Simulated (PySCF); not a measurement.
# Run report: PO, single-point calculation

PO (Phosphorus monoxide), multiplicity 2, SMILES O=[P], computed with PBE/aug-cc-pVDZ, UKS (PySCF 2.14.0).

The run did not end well. The geometry comes from this level: PBE0-D4/def2-TZVP.

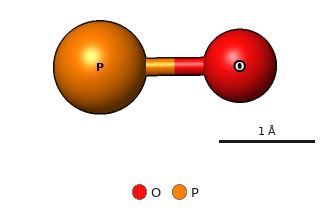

The structure as given in the input (ball-and-stick view, seen at a tilt). Bond lengths as drawn: O–P 1.47 Å.

### Input (run.py)
```python
from pyscf import gto, dft

system = gto.Mole()
system.atom = [
    ('O', (0.000000, -0.000000, -0.009450)),
    ('P', (-0.000000, 0.000000, 1.464540)),
]
system.spin = 1
system.verbose = 3
system.basis = 'aug-cc-pvdz'
system.max_memory = 40
system.charge = 0
system.build()

calc0 = dft.UKS(system)
calc0.xc = 'pbe'
calc0.direct_scf_tol = 1e-05
calc0.conv_tol = 1e-08
calc0.grids.level = 4
calc0.max_cycle = 60
calc0.kernel()

e_tot = calc0.e_tot
print('E(%s) = %.9f' % ('PBE', e_tot))
```

Command:
```bash
OMP_NUM_THREADS=1 python run.py
```

### Output
```
WARN: HOMO -0.158253238787902 >= LUMO -0.158253238787899

SCF not converged.
SCF energy = -416.315158781448 after 60 cycles  <S^2> = 0.75250795  2S+1 = 2.0025064
E(PBE) = -416.315158781
```

### Outcome

```tsv
quantity	value
outcome	not converged
total energy	−416.315159 hartree
basis functions	50
⟨S²⟩	0.753
dipole moment	1.68 D
hardware	1 thread of Arm Neoverse V2, 24 GiB of memory available, shared host
wall time	21 s
peak memory	0.11 GiB
```

The run did not converge. Its last values are not results.
